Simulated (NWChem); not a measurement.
BH2Cl: single-point calculation

BH2Cl, SMILES BCl, computed with HF/6-31G*, RHF (NWChem 7.3.0).

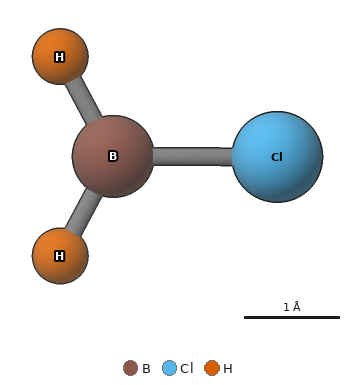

*The structure as given in the input (ball-and-stick view, seen at a tilt).*

## The input
```
echo
start bclh2
title "BClH2"
memory total 2200 mb
charge 0

geometry units bohr noautosym nocenter noautoz
 B   -0.24674154   0.06950413  -0.13269657
 Cl   2.55324676  -0.71851167   1.37247029
 H   -2.11664444  -1.02880470   0.46388997
 H   -0.18986078   1.67785003  -1.70362590
end

basis spherical bse
 * library 6-31G*
end

scf
 thresh 1e-08
 maxiter 80
 noprint "final vectors analysis"
end

task scf energy
```

Machine: 1 thread of Intel Xeon (Granite Rapids), 16 GiB of memory available, shared host.

Run as:
```bash
nwchem bclh2.nw > bclh2.out
```

## Output
```
============================== echo of input deck ==============================
echo
start bclh2
title "BClH2"
memory total 2200 mb
charge 0

geometry units bohr noautosym nocenter noautoz
 B   -0.24674154   0.06950413  -0.13269657
 Cl   2.55324676  -0.71851167   1.37247029
 H   -2.11664444  -1.02880470   0.46388997
 H   -0.18986078   1.67785003  -1.70362590
end

basis spherical bse
 * library 6-31G*
end

scf
 thresh 1e-08
 maxiter 80
 noprint "final vectors analysis"
end

task scf energy
================================================================================

             Northwest Computational Chemistry Package (NWChem) 7.3.0
             --------------------------------------------------------

           Job information
           ---------------

    nwchem branch   = 7.3.0
    use scalapack   = T
    input           = bclh2.nw
    prefix          = bclh2.
    data base       = ./bclh2.db
    status          = startup
    nproc           =        1

           Memory information
           ------------------

    heap     =     72089596 doubles =      550.0 Mbytes
    stack    =     72089601 doubles =      550.0 Mbytes
    global   =    144179200 doubles =     1100.0 Mbytes (distinct from heap & stack)
    total    =    288358397 doubles =     2200.0 Mbytes
    verify   = yes
    hardfail = no

           Directory information
           ---------------------

  0 permanent = .
  0 scratch   = .

                                NWChem Input Module
                                -------------------

                                       BClH2
                                       -----

                             Geometry "geometry" -> ""
                             -------------------------

 Output coordinates in a.u. (scale by  1.000000000 to convert to a.u.)

  No.       Tag          Charge          X              Y              Z
 ---- ---------------- ---------- -------------- -------------- --------------
    1 B                    5.0000    -0.24674154     0.06950413    -0.13269657
    2 Cl                  17.0000     2.55324676    -0.71851167     1.37247029
    3 H                    1.0000    -2.11664444    -1.02880470     0.46388997
    4 H                    1.0000    -0.18986078     1.67785003    -1.70362590

      Atomic Mass
      -----------

      B                 11.009310
      Cl                34.968850
      H                  1.007825

 Effective nuclear repulsion energy (a.u.)      37.7831360300

            Nuclear Dipole moment (a.u.)
            ----------------------------
        X                 Y               Z
 ---------------- ---------------- ----------------
    39.8649820000   -11.2181324100    21.4287761500

            XYZ format geometry
            -------------------
     4
 geometry
 B                    -0.13057001     0.03678000    -0.07022001
 Cl                    1.35112010    -0.38022003     0.72628005
 H                    -1.12008008    -0.54442004     0.24548002
 H                    -0.10047001     0.88788006    -0.90152007

 ==============================================================================
                                internuclear distances
 ------------------------------------------------------------------------------
       center one      |      center two      | atomic units |       a.u.
 ------------------------------------------------------------------------------
    2 Cl               |   1 B                |     3.27512  |     3.27512
    3 H                |   1 B                |     2.24916  |     2.24916
    4 H                |   1 B                |     2.24896  |     2.24896
 ------------------------------------------------------------------------------
                         number of included internuclear distances:          3
 ==============================================================================

 ==============================================================================
                                 internuclear angles
 ------------------------------------------------------------------------------
        center 1       |       center 2       |       center 3       |  degrees
 ------------------------------------------------------------------------------
    2 Cl               |   1 B                |   3 H                |   118.12
    2 Cl               |   1 B                |   4 H                |   118.13
    3 H                |   1 B                |   4 H                |   123.75
 ------------------------------------------------------------------------------
                            number of included internuclear angles:          3
 ==============================================================================

 Summary of "ao basis" -> "" (spherical)
 ------------------------------------------------------------------------------
       Tag                 Description            Shells   Functions and Types
 ---------------- ------------------------------  ------  ---------------------
 *                           6-31G*                   on all atoms

                      Basis "ao basis" -> "ao basis" (spherical)
                      -----
  [basis functions not shown]

 Summary of "ao basis" -> "ao basis" (spherical)
 ------------------------------------------------------------------------------
       Tag                 Description            Shells   Functions and Types
 ---------------- ------------------------------  ------  ---------------------
 B                           6-31G*                  6       14   3s2p1d
 Cl                          6-31G*                  8       18   4s3p1d
 H                           6-31G*                  2        2   2s

                                 NWChem SCF Module
                                 -----------------

                                       BClH2

  ao basis        = "ao basis"
  functions       =    36
  atoms           =     4
  closed shells   =    12
  open shells     =     0
  charge          =   0.00
  wavefunction    = RHF
  input vectors   = atomic
  output vectors  = ./bclh2.movecs
  use symmetry    = F
  symmetry adapt  = F

 Summary of "ao basis" -> "ao basis" (spherical)
 ------------------------------------------------------------------------------
       Tag                 Description            Shells   Functions and Types
 ---------------- ------------------------------  ------  ---------------------
 B                           6-31G*                  6       14   3s2p1d
 Cl                          6-31G*                  8       18   4s3p1d
 H                           6-31G*                  2        2   2s

 Forming initial guess at       0.0s

      Superposition of Atomic Density Guess
      -------------------------------------

 Sum of atomic energies:        -484.97313607

      Non-variational initial energy
      ------------------------------

 Total energy =    -485.501814
 1-e energy   =    -743.287363
 2-e energy   =     220.002413
 HOMO         =      -0.347925
 LUMO         =       0.000721

 Starting SCF solution at       0.1s

 ----------------------------------------------
         Quadratically convergent ROHF

 Convergence threshold     :          1.000E-08
 Maximum no. of iterations :           80
 Final Fock-matrix accuracy:          1.000E-10
 ----------------------------------------------

              iter       energy          gnorm     gmax       time
             ----- ------------------- --------- --------- --------
                 1     -485.3222431484  5.10D-01  1.93D-01      0.2
                 2     -485.3456586860  1.85D-01  6.57D-02      0.3
                 3     -485.3488328097  6.23D-03  2.90D-03      0.5
                 4     -485.3488402380  3.84D-05  1.67D-05      0.9
                 5     -485.3488402383  1.35D-09  3.85D-10      1.5

       Final RHF  results
       ------------------

         Total SCF energy =   -485.348840238258
      One-electron energy =   -744.275355739129
      Two-electron energy =    221.143379470865
 Nuclear repulsion energy =     37.783136030006

        Time for solution =      1.4s

             Final eigenvalues
             -----------------

              1
    1 -104.8200
    2  -10.5618
    3   -8.0297
    4   -8.0278
    5   -8.0271
    6   -7.6620
    7   -1.1198
    8   -0.7084
    9   -0.5680
   10   -0.5439
   11   -0.4871
   12   -0.4388
   13    0.0838
   14    0.2555
   15    0.2938
   16    0.3383
   17    0.5073
   18    0.5494
   19    0.5702
   20    0.6085
   21    0.6409
   22    0.6674

 center of mass
 --------------
 x =   1.75529084 y =  -0.49394308 z =   0.94352528

 moments of inertia (a.u.)
 ------------------
          36.780297156753          20.855578082308         -42.751161892462
          20.855578082308         111.794761676027          15.579951467123
         -42.751161892462          15.579951467123          95.615626066426

  Mulliken analysis of the total density
  --------------------------------------

    Atom       Charge   Shell Charges
 -----------   ------   -------------------------------------------------------
    1 B    5     4.80   2.00  0.60  1.32  0.42  0.40  0.07
    2 Cl  17    17.19   2.00  2.00  5.98  1.35  3.61  0.60  1.63  0.02
    3 H    1     1.01   0.52  0.49
    4 H    1     1.01   0.52  0.49

       Multipole analysis of the density wrt the origin
       ------------------------------------------------

     L   x y z        total         open         nuclear
     -   - - -        -----         ----         -------
     0   0 0 0     -0.000000      0.000000     24.000000

     1   1 0 0     -0.369868      0.000000     39.864982
     1   0 1 0      0.104142      0.000000    -11.218132
     1   0 0 1     -0.198884      0.000000     21.428776

     2   2 0 0    -16.015707      0.000000    115.644811
     2   1 1 0     -0.003859      0.000000    -29.413831
     2   1 0 1     -0.505701      0.000000     59.077611
     2   0 2 0    -14.835259      0.000000     12.674177
     2   0 1 1      0.766693      0.000000    -20.146106
     2   0 0 2    -14.944059      0.000000     35.228047

 Task  times  cpu:        1.5s     wall:        1.5s
 Total times  cpu:        1.5s     wall:        1.5s
```

## Summary

| quantity | value |
| --- | --- |
| outcome | converged |
| total energy | −485.348840 hartree |
| basis functions | 36 |
| dipole moment | 1.10 D |
| wall time | 2 s |
| peak memory | 0.098 GiB |
